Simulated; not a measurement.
# Quasiparticle gap of ScAlN2 (wurtzite [0001] superlattice), part 2 of 2

Aim: the quasiparticle gap of ScAlN2 (wurtzite [0001] superlattice), starting from PBEsol.

PBEsol, then G0W0 on it, plane waves, PAW. Known limits of the many-body steps: finite bands, screening cutoff and k mesh; no spin-orbit coupling in G0W0.

So far: The structure; Relaxing the structure.

### Step 3. Bands along the symmetry lines

Level of this step: DFT, PBEsol, plane waves, PAW; PAW set soft_1.

Levels along a band path and on the mesh show where this functional puts the band edges.

Input file input.yaml:

```yaml
crystal:
  lattice:
    - [3.2967287773, 0.0, 0.0]
    - [-1.6483643887, 2.8550508705, 0.0]
    - [0.0, 0.0, 15.6017762294]
  atoms:
    - { symbol: Al, position: [0.3333333333, 0.6666666667, 0.0211159603] }
    - { symbol: "N", position: [0.3333333333, 0.6666666667, 0.1427762209] }
    - { symbol: Al, position: [0.6666666667, 0.3333333333, 0.1743226784] }
    - { symbol: "N", position: [0.6666666667, 0.3333333333, 0.2961938359] }
    - { symbol: Al, position: [0.3333333333, 0.6666666667, 0.3277048336] }
    - { symbol: "N", position: [0.3333333333, 0.6666666667, 0.4483246449] }
    - { symbol: Sc, position: [0.6666666667, 0.3333333333, 0.4905576048] }
    - { symbol: "N", position: [0.6666666667, 0.3333333333, 0.6260444802] }
    - { symbol: Sc, position: [0.3333333333, 0.6666666667, 0.6709052438] }
    - { symbol: "N", position: [0.3333333333, 0.6666666667, 0.8062839737] }
    - { symbol: Sc, position: [0.6666666667, 0.3333333333, 0.8513274535] }
    - { symbol: "N", position: [0.6666666667, 0.3333333333, 0.9882413845] }
kpoints:
  mp_grid: { grid: [12, 12, 2] }
  band_path:
    path:
      - [[0.0, 0.0, 0.0], [0.5, 0.0, 0.0], [0.33333333, 0.33333333, 0.0], [0.0, 0.0, 0.0], [0.0, 0.0, 0.5], [0.5, 0.0, 0.5], [0.33333333, 0.33333333, 0.5], [0.0, 0.0, 0.5]]
      - [[0.5, 0.0, 0.5], [0.5, 0.0, 0.0]]
      - [[0.33333333, 0.33333333, 0.5], [0.33333333, 0.33333333, 0.0]]
    npoints: 10
hamiltonian:
  xc: pbesol
  pseudopotentials: { kind: paw, paw: { folder: soft_1 }, xc_functional: pbe }
scf:
  occupations: { method: fermi_dirac, width: 0.02 }
  n_extra_bands: 8
output:
  eigenvalues: true
  forces: true
  stress: true
  write_density: true
  write_potential: true
  elf: true
  volumetric_format: npy
```

Started as:

```
$ dft run input.yaml --threads 8 --pin off --max-ram 17510MiB --backend cpu --events-out ev --progress --plain --runs-dir out
```

Numbers of over 12 decimals in the logs are rounded to 6 here.

The program printed:

```text
[...]
Crystal: 12 atoms, lattice volume = 146.849 Å³
Basis set: ecut = 420 eV, 2933 PW (Γ), exchange–correlation on 48×48×216 points (8 copies of the dense FFT grid, shifted against one another)
Bands: 44, of which v1, the nominal top of the filled ones, is band 36 counted from 1 (35 counted from 0)
Symmetry: 6 space group operations
[...]
k-points: 38 of 288 (time reversal used)
[...]
SCF iter   1: F=—  HF=-10202.499082 eV  |F-HF|=—  |Δ(HF+E_count)|=         —  Δρ=9.51e-2  dr2=1.92e1  ethr=3.10e-3  ⟨swp⟩=6.3  Hψ=6816  notcnv=0
[...]
SCF iter  11: F=-10197.046579 eV  HF=-10197.046579 eV  |F-HF|=4.50e-9  |Δ(HF+E_count)|=   1.17e-7  Δρ=4.70e-6  dr2=3.76e-8  ethr=1.39e-10  ⟨swp⟩=18.4  Hψ=13827  notcnv=0
SCF 1 converged in 11 iterations: F = -10197.046579 eV  dr2 = 3.76e-8
[...]
NSCF: frozen V_eff on 93 k-points
SCF converged after 11 iterations
Free energy (F): -10197.046579 eV
[...]
Internal energy: -10197.046579 eV  (E = F + TS)
E sigma→0 (E₀):  -10197.046579 eV
Fermi energy:    9.240274 eV
[...]
--- Forces (eV/Å), atoms counted from 1 ---
  atom   1  Al     0.00000000    -0.00000000     0.00345511
  atom   2  N      0.00000000     0.00000000     0.00044704
  atom   3  Al     0.00000000     0.00000000    -0.00070629
  atom   4  N     -0.00000000    -0.00000000     0.00093964
  atom   5  Al     0.00000000    -0.00000000    -0.00035894
  atom   6  N     -0.00000000    -0.00000000     0.00007252
  atom   7  Sc     0.00000000     0.00000000     0.00027552
  atom   8  N      0.00000000     0.00000000     0.00054063
  atom   9  Sc     0.00000000    -0.00000000    -0.00170663
  atom  10  N     -0.00000000    -0.00000000     0.00049921
  atom  11  Sc     0.00000000     0.00000000    -0.00045590
  atom  12  N      0.00000000     0.00000000    -0.00298307
  max |Σ_I F_I| component: 1.88e-5 eV/Å
--- Stress (GPa, compression-positive) ---
       -0.000592      -0.000000       0.000000
       -0.000000      -0.000592      -0.000000
        0.000000      -0.000000       0.000667
  P = ⅓ Tr σ = -0.0002 GPa (-0.002 kbar)
--- Band table (eV; the first three rows and the last of 38) ---
  k-point 0: bands = [... 32 lower, 7.0172, 7.3387, 7.3387, 7.6061, 11.1100, 12.3611, 12.3793, 12.3793, ... 4 higher]
  k-point 1: bands = [... 32 lower, 7.0131, 7.3394, 7.3394, 7.5500, 11.2166, 12.0918, 12.3792, 12.3792, ... 4 higher]
  k-point 2: bands = [... 32 lower, 6.9804, 7.1361, 7.3269, 7.6799, 11.4881, 12.1662, 12.3440, 12.6134, ... 4 higher]
  k-point 37: bands = [... 32 lower, 7.0571, 7.3045, 7.4736, 7.8231, 10.6525, 11.1081, 11.4575, 11.9358, ... 4 higher]
```

Elapsed: 16 s, on 8 threads of Arm Neoverse N1, shared host; peak memory 0.88 GiB.

This step gave:

- pressure: -1.73e-4 GPa
- filled bands: 36
- gap: 2.829 eV
- valence top at: H
- conduction bottom at: K
- least direct gap: 2.829 eV

Over mesh and path the gap is 2.829 eV, from k = (0.333, 0.333, 0.500) to k = (0.333, 0.333, 0.000), and equal within 1 meV to the least direct gap at k = (0.333, 0.333, 0.500).

The electronic bands at the labelled points (eV, zero at the top of the highest nominally filled band):

```
    point  band 33  band 34  band 35  band 36  band 37  band 38  band 39  band 40
        Γ    -0.81    -0.48    -0.48    -0.22     3.29     4.54     4.56     4.56
        M    -0.74    -0.46    -0.36    -0.09     3.01     3.72     3.93     4.63
        K    -0.81    -0.43    -0.41     0.00     2.83     3.28     3.64     4.08
        Γ    -0.81    -0.48    -0.48    -0.22     3.29     4.54     4.56     4.56
        A    -0.81    -0.48    -0.48    -0.27     3.39     4.27     4.56     4.56
        L    -0.80    -0.49    -0.35    -0.08     2.97     3.76     3.96     4.65
        H    -0.77    -0.52    -0.35     0.00     2.83     3.29     3.63     4.11
        A    -0.81    -0.48    -0.48    -0.27     3.39     4.27     4.56     4.56
jump to L    -0.80    -0.49    -0.35    -0.08     2.97     3.76     3.96     4.65
        M    -0.74    -0.46    -0.36    -0.09     3.01     3.72     3.93     4.63
jump to H    -0.77    -0.52    -0.35     0.00     2.83     3.29     3.63     4.11
        K    -0.81    -0.43    -0.41     0.00     2.83     3.28     3.64     4.08
```

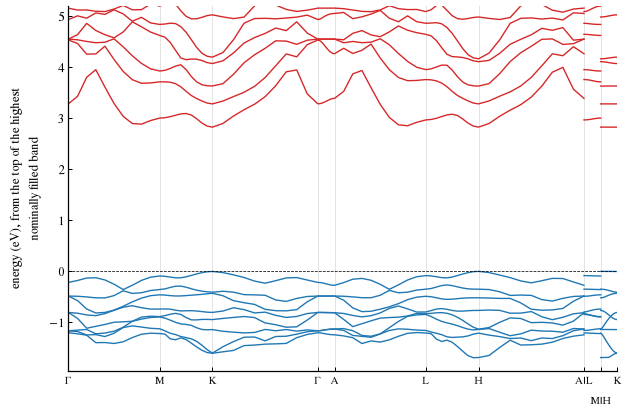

Electronic bands along the path; lines of filled and empty bands in two colours.

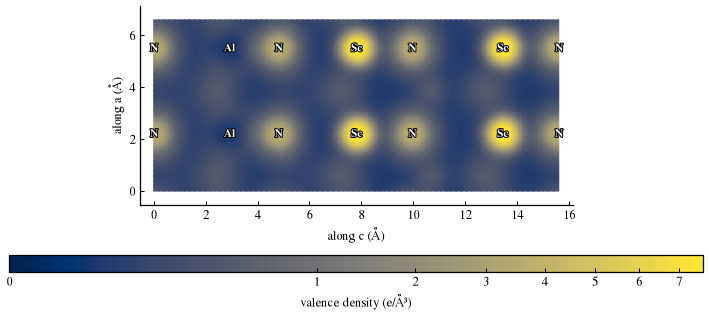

Valence density in the ca plane at fractional y = 0.333, with atoms of Al and N and Sc within 0.2 Å of it. It is the smooth field of the valence electrons, not physical close to the nuclei. The colour scale is stretched toward low values.

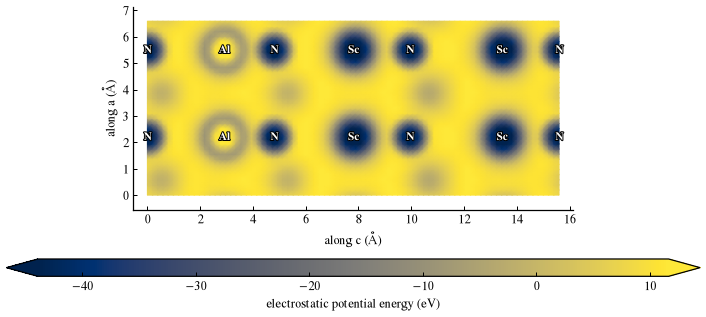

Electrostatic potential energy in the ca plane at fractional y = 0.333, with atoms of Al and N and Sc within 0.2 Å of it. With pseudopotentials it is smooth inside the atoms' cores, unlike the true potential.

### Step 4. One-shot GW

G0W0 replaces the xc potential by a self-energy built once from the orbitals of the start. Levels are corrected in the window of bands that the input names, at points of the mesh.

This step: G0W0 on PBEsol, plane waves, PAW; PAW set soft_1.

input.yaml, the sections that differ from step 3:

```yaml
kpoints:
  mp_grid: { grid: [6, 6, 2] }
scf:
  occupations: { method: fixed }
gw:
  n_empty_bands: 384
  ecut_chi: 110.0
  qp_bands: [v4, c4]
  qp_kpoints: band_edges
  screening: { model: contour_deformation }
# crystal, hamiltonian: as in step 3
# output: removed
```

The program printed:

```text
[...]
Crystal: 12 atoms, lattice volume = 146.849 Å³
Basis set: ecut = 420 eV, 2933 PW (Γ)
Bands: 48, of which v1, the nominal top of the filled ones, is band 36 counted from 1 (35 counted from 0)
Symmetry: 6 space group operations
[...]
k-points: 14 of 72 (time reversal used)
[...]
SCF iter   1: F=—  HF=-10202.498131 eV  |F-HF|=—  |Δ(HF+E_count)|=         —  Δρ=9.51e-2  dr2=1.92e1  ethr=3.10e-3  ⟨swp⟩=4.1  Hψ=2316  notcnv=0  defer=91
[...]
SCF iter  11: F=-10197.044570 eV  HF=-10197.044570 eV  |F-HF|=1.22e-10  |Δ(HF+E_count)|=   8.77e-8  Δρ=4.34e-6  dr2=2.69e-8  ethr=1.39e-10  ⟨swp⟩=12.5  Hψ=3262  notcnv=0
SCF 1 converged in 11 iterations: F = -10197.044570 eV  dr2 = 2.69e-8
[...]
G₀W₀ screening: q 1/14
[... further progress lines ...]
SCF converged after 11 iterations
Free energy (F): -10197.044570 eV
[...]
Internal energy: -10197.044570 eV  (E = F + TS)
E sigma→0 (E₀):  -10197.044570 eV
Fermi energy:    7.823337 eV
[...]
--- Band table (eV; the first three rows and the last of 14) ---
  k-point 0: bands = [... 32 lower, 7.0181, 7.3396, 7.3396, 7.6067, 11.1103, 12.3615, 12.3790, 12.3790, ... 8 higher]
  k-point 1: bands = [... 32 lower, 7.0140, 7.3403, 7.3403, 7.5506, 11.2170, 12.0921, 12.3790, 12.3790, ... 8 higher]
  k-point 2: bands = [... 32 lower, 6.9629, 7.0048, 7.3011, 7.6896, 11.6666, 12.2199, 12.3055, 12.4738, ... 8 higher]
  k-point 13: bands = [... 32 lower, 7.0576, 7.3043, 7.4736, 7.8233, 10.6524, 11.1079, 11.4573, 11.9357, ... 8 higher]
--- G₀W₀: contour deformation, 6 samples at zero and on the imaginary axis and 2 off it, 72 q-points, 384 empty bands' worth ---
  eigenvalues of the whole cell's RPA ε∞ on this k-mesh (on a slab, of 1 + 4πα/V) = 5.5216, 5.6075, 5.6075; static W/v taken at q = 0 is 0.178563
  bands read: the sum over 420 bands ends inside a degenerate multiplet in 1 slot, whose members it reads at an even weight; the widest, k=0: bands 420 to 421 (counted from 1) at 1/2 each
  gw.qp_kpoints: band_edges: 14 of 14 stored k-points solved, in 1 pass; an edge of the gap read off the rows below is read off those points alone
    ik  band        ε_KS         Σx   Σc(E_QP)       V_xc       Z   E_QP_lin       E_QP  E_QP is
     0    33      7.0181   -20.9030     3.2447   -17.0604  0.7587     6.4155     6.4202  root
     0    34      7.3396   -21.0164     3.2333   -17.1403  0.7646     6.6918     6.6969  root
     0    35      7.3396   -21.0164     3.2333   -17.1403  0.7646     6.6918     6.6969  root
     0    36      7.6067   -20.9612     3.1452   -17.2855  0.7602     7.0726     7.0762  root
     0    37     11.1103    -9.0556    -3.7943   -13.4739  0.8011    11.7380    11.7344  root
     0    38     12.3615    -9.6447    -4.0865   -14.5384  0.7919    13.1759    13.1686  root
     0    39     12.3790   -10.2261    -6.5494   -18.2386  0.7437    13.8903    13.8421  root
     0    40     12.3790   -10.2261    -6.5494   -18.2386  0.7437    13.8903    13.8421  root
     1    33      7.0140   -20.8968     3.2473   -17.0430  0.7591     6.4027     6.4076  root
     1    34      7.3403   -21.0163     3.2326   -17.1421  0.7646     6.6935     6.6987  root
     1    35      7.3403   -21.0163     3.2326   -17.1421  0.7646     6.6935     6.6987  root
     1    36      7.5506   -20.7282     3.1170   -17.0566  0.7613     6.9920     6.9960  root
     1    37     11.2170    -9.3675    -3.7650   -13.7856  0.7985    11.8742    11.8702  root
     1    38     12.0921    -9.0040    -4.0105   -13.6855  0.7973    12.7678    12.7631  root
     1    39     12.3790   -10.2257    -6.5486   -18.2372  0.7437    13.8901    13.8419  root
     1    40     12.3790   -10.2257    -6.5486   -18.2372  0.7437    13.8901    13.8419  root
     2    33      6.9629   -21.0652     3.2629   -17.3735  0.7471     6.5314     6.5341  root
     2    34      7.0048   -20.7436     3.2904   -16.8663  0.7563     6.4130     6.4178  root
     2    35      7.3011   -21.0948     3.2378   -17.2671  0.7610     6.7066     6.7111  root
     2    36      7.6896   -21.2429     3.2325   -17.4672  0.7602     7.1426     7.1464  root
     2    37     11.6666    -9.7090    -5.7656   -16.7553  0.7622    12.9758    12.9472  root
     2    38     12.2199    -9.4825    -4.2821   -14.5650  0.7837    13.0285    13.0204  root
     2    39     12.3055   -10.1658    -6.4446   -18.0556  0.7468    13.7964    13.7508  root
     2    40     12.4738    -9.8756    -5.8340   -16.9759  0.7560    13.7715    13.7401  root
     3    33      6.9327   -21.0430     3.2802   -17.2982  0.7490     6.4648     6.4680  root
     3    34      7.0303   -20.8033     3.2867   -16.9419  0.7559     6.4509     6.4556  root
     3    35      7.3037   -21.0974     3.2362   -17.2751  0.7608     6.7131     6.7176  root
     3    36      7.6793   -21.2088     3.2307   -17.4305  0.7604     7.1279     7.1318  root
     3    37     11.6544    -9.6589    -5.7263   -16.6521  0.7632    12.9489    12.9213  root
     3    38     12.2872    -9.4927    -4.2179   -14.4852  0.7831    13.0695    13.0619  root
     3    39     12.3063   -10.1691    -6.4443   -18.0587  0.7467    13.7972    13.7516  root
     3    40     12.4618    -9.9815    -5.9510   -17.2432  0.7543    13.8072    13.7726  root
     4    33      7.1471   -20.8798     3.3019   -17.0358  0.7541     6.6008     6.6049  root
     4    34      7.1965   -21.2403     3.1974   -17.7257  0.7428     6.8778     6.8793  root
     4    35      7.4081   -20.9649     3.2591   -17.1598  0.7573     6.8580     6.8621  root
     4    36      7.5154   -21.4698     3.2200   -17.9007  0.7479     7.1645     7.1663  root
     4    37     10.7556    -9.0425    -5.0181   -15.1064  0.7786    11.8162    11.8014  root
     4    38     11.6262    -9.1902    -5.2309   -15.5080  0.7724    12.7313    12.7130  root
     4    39     12.1071    -9.4280    -5.2379   -15.7817  0.7684    13.2431    13.2229  root
     4    40     12.6449   -10.4394    -6.5680   -18.4709  0.7407    14.1606    14.1084  root
[...]
12    37     10.6516    -9.1864    -4.9863   -15.2270  0.7764    11.7214    11.7059  root
    12    38     11.1077    -9.7566    -5.0064   -15.8590  0.7731    12.2206    12.2036  root
    12    39     11.4591    -9.2547    -5.1154   -15.4393  0.7759    12.5447    12.5282  root
    12    40     11.8990   -10.1441    -5.5911   -17.0269  0.7626    13.2192    13.1906  root
    13    33      7.0576   -21.0660     3.3684   -17.1878  0.7498     6.5440     6.5478  root
    13    34      7.3043   -20.8159     3.0384   -17.4622  0.7441     6.9877     6.9891  root
    13    35      7.4736   -21.1081     3.1557   -17.5808  0.7478     7.1000     7.1019  root
    13    36      7.8233   -21.3372     3.1684   -17.7536  0.7536     7.4058     7.4081  root
    13    37     10.6524    -9.1946    -4.9850   -15.2342  0.7764    11.7224    11.7069  root
    13    38     11.1079    -9.7379    -5.0091   -15.8411  0.7732    12.2188    12.2019  root
    13    39     11.4573    -9.2685    -5.1115   -15.4509  0.7759    12.5447    12.5281  root
    13    40     11.9357   -10.2956    -5.5882   -17.1816  0.7612    13.2625    13.2334  root
```

It took 13 min on 8 threads; peak memory 4.7 GiB.

This step gave:

| Quantity | Value |
| --- | --- |
| bands summed | 420 |
| RPA ε∞ on this mesh (eigenvalues) | 5.522, 5.608, 5.608 |
| plane waves in the screening matrix | 381 |
| q-points in the mesh | 72 |
| G0W0 gap over the corrected points | 4.262 eV |
| k of the valence top | 0, -0.5, -0.5 |
| k of the conduction bottom | 0, -0.5, -0.5 |
| starting gap on the mesh | 2.828 eV |
| Z at the valence top | 0.7482 |
| Z at the conduction bottom | 0.7830 |
| least direct G0W0 gap over the corrected points | 4.262 eV |

Over all 14 irreducible mesh points the G0W0 gap is 4.262 eV, direct, at k = (0.000, -0.500, -0.500). The PBEsol gap of this run on the mesh is 2.828 eV. Other states bound it: the two that bound the G0W0 gap lie 3.053 eV apart in PBEsol, so state for state the correction is 4.262 − 3.053 = +1.209 eV, while gap against gap it is 4.262 − 2.828 = +1.434 eV. The start of this run differs from the step before in mesh (12×12×2 and 6×6×2).

Labels follow the order of the start: v1 is the top filled band, c1 the lowest empty one; levels that stay degenerate share a row, the window can cut a multiplet, doubted levels are not marked in this list, bands outside the window were not corrected, and the list may be a part of the corrected levels. Levels before and after the correction, in eV, zero at the valence-band top of each column:

```
           conduction bottom  valence top
Kohn-Sham               2.83         0.00
     G0W0               4.26         0.00
```

```
                      level  occupation  energy (eV)
Kohn-Sham  (0 -0.5 -0.5) v4           2       -0.797
Kohn-Sham  (0 -0.5 -0.5) v3           2       -0.489
Kohn-Sham  (0 -0.5 -0.5) v2           2       -0.349
Kohn-Sham  (0 -0.5 -0.5) v1           2       -0.083
Kohn-Sham  (0 -0.5 -0.5) c1           0        2.970
Kohn-Sham  (0 -0.5 -0.5) c2           0        3.762
Kohn-Sham  (0 -0.5 -0.5) c3           0        3.957
Kohn-Sham  (0 -0.5 -0.5) c4           0        4.649
     G0W0  (0 -0.5 -0.5) v4           2       -0.731
     G0W0  (0 -0.5 -0.5) v3           2       -0.355
     G0W0  (0 -0.5 -0.5) v2           2       -0.467
     G0W0  (0 -0.5 -0.5) v1           2        0.000
     G0W0  (0 -0.5 -0.5) c1           0        4.262
     G0W0  (0 -0.5 -0.5) c2           0        5.149
     G0W0  (0 -0.5 -0.5) c3           0        5.421
     G0W0  (0 -0.5 -0.5) c4           0        6.062
```

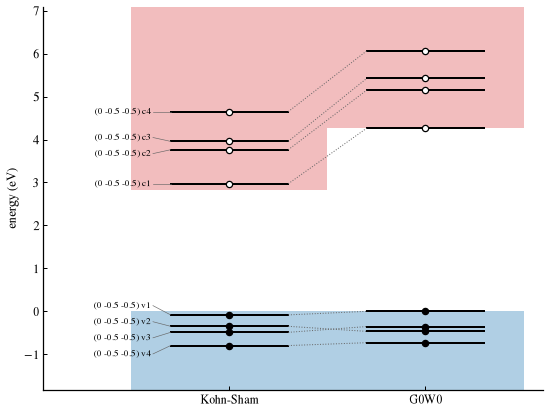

Levels before and after the correction. Shaded: valence and conduction bands. Filled marks are occupied levels, open marks empty ones.

The parts of the quasiparticle energy for the two states that bound the G0W0 gap, in eV on the run's own scale (QP = start + Σx + Σc − Vxc, with Σc at the quasiparticle energy):

```
             edge                        k  band   start       Σx      Σc      Vxc      Z      QP
      valence top  (0.000, -0.500, -0.500)    36   7.740  −21.607   3.199  −18.086  0.748   7.417
conduction bottom  (0.000, -0.500, -0.500)    37  10.793   −8.310  −4.862  −14.058  0.783  11.680
```

### Step 5. Side by side

Each gap is the least one over the points named; times are wall times on shared hosts, not benchmarks. A G0W0 time includes the run's own self-consistent start. Rows marked * are further runs, not shown as steps, whose inputs differ from the G0W0 step on the same start in the columns given; solver thresholds can differ too.

```
       level     mesh       files, cutoff  bands summed, screening                          points  gap (eV)              valence top        conduction bottom  least direct gap (eV)    time
      PBEsol  12×12×2  soft_1 PAW, 420 eV                        -                   mesh and path     2.829    (0.333, 0.333, 0.500)    (0.333, 0.333, 0.000)                  2.829    16 s
G0W0@PBEsol*    6×6×2  soft_1 PAW, 420 eV               133, 44 eV  all 14 irreducible mesh points     4.003  (0.000, -0.500, -0.500)                        Γ                  4.142    96 s
 G0W0@PBEsol    6×6×2  soft_1 PAW, 420 eV              420, 110 eV  all 14 irreducible mesh points     4.262  (0.000, -0.500, -0.500)  (0.000, -0.500, -0.500)                  4.262  13 min
```

### Step 6. Summary of results

```
PBEsol gap over mesh and path                       : 2.829 eV, from k = (0.333, 0.333, 0.500) to k = (0.333, 0.333, 0.000), and equal within 1 meV to the least direct gap at k = (0.333, 0.333, 0.500)
G0W0@PBEsol gap over all 14 irreducible mesh points : 4.262 eV, direct, at k = (0.000, -0.500, -0.500)
GW settings                                         : 6×6×2 mesh, 384 empty bands, screening to 110 eV, PAW set soft_1 files
known limits                                        : finite bands, screening cutoff and k mesh; no spin-orbit coupling in G0W0
```

What this shows: Over all 14 irreducible mesh points the G0W0 gap is 4.262 eV, direct, at k = (0.000, -0.500, -0.500). The PBEsol gap of this run on the mesh is 2.828 eV. Other states bound it: the two that bound the G0W0 gap lie 3.053 eV apart in PBEsol, so state for state the correction is 4.262 − 3.053 = +1.209 eV, while gap against gap it is 4.262 − 2.828 = +1.434 eV. The valence state moves by 7.417 − 7.740 = −0.323 eV and the conduction state by 11.680 − 10.793 = +0.887 eV, on the run's own scale; how far single levels stand from their limit in bands is not shown. Both edges that PBEsol shows over mesh and path lie at k points where levels were corrected. G0W0 has the valence top and conduction bottom at another k point than that. Levels at other points were not corrected, so a lower G0W0 gap elsewhere in the zone is not ruled out. From 133 bands and 44 eV to 420 bands and 110 eV the gap moves by 4.262 − 4.003 = +0.259 eV; bands and screening cutoff rise together, so their parts are not told apart. The states that bound the gap change along the series, so no limit is drawn and it is not known. The G0W0 runs are scalar-relativistic. No pair of G0W0 runs that differ in the mesh alone is shown (6×6×2 is a supercell whose nearest images lie 20 Å apart), so the error from the mesh is not known here. G0W0 is shown with one set of atomic data (soft_1 PAW), so the error from the files is not known here.

[Paths, hosts, dates, memory and timing lines, banners, echoed tables and standing remarks are left out of the program output.]

[Logs are printed without paths, hosts, clocks, repeated set-up lines and the standing remarks that a program may print on its own settings, such as how far it seeks lower states.]

[Runs of the session that timed out or met a known fault of the program may be left out.]

[Cells called generated may have been cut or substituted from an entry of the Crystallography Open Database or the Materials Project.]

[Hosts, paths, dates, database ids (printed as entryN), source tags and the programs' standing remarks are cut or masked in the printed files.]

[Where an RPA ε∞ is given, it is that of the G0W0 mesh and is not shown converged in it. Names of k-points follow the symmetry that the program found, which can be lower than the space group named. Band edges on a path are those of the sampled points; other points can move an edge, and change direct to indirect where valleys lie close.]

[Hybrid gaps are those of their k-mesh and are not shown converged in it.]
